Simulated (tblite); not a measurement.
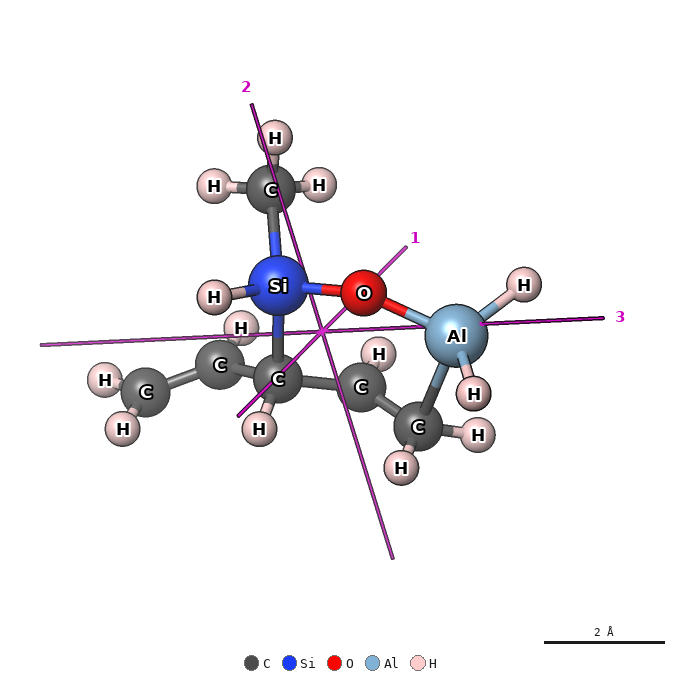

The three principal axes of inertia are drawn and numbered. Depth is shown by fading: the farther an atom, the more it takes the colour of the background. The computed structure is the end point of a GFN2-xTB optimisation. A GFN2-xTB frequency run at this geometry shows a minimum. Masses are those of the most abundant isotopes; constants are for the rigid equilibrium geometry.

Question: Which line is the a axis (least moment of inertia), which b and which c?

Answer: a is line 3, b is line 2, c is line 1; the moments are 284, 586, 763 u Å².

Question: What kind of rotor is it, and what are its rotational constants in cm⁻¹?

Answer: An asymmetric top (C1): A = 0.0594, B = 0.0287, C = 0.0221 cm⁻¹. Ray's parameter κ is −0.64, nearer the prolate limit.

The GFN2-xTB harmonic vibrations run behind this (22 atoms in its input) took 1.2 s (wall time) on one thread of Arm Neoverse V1, with a peak memory of 0.18 GiB. The host was shared with other jobs.
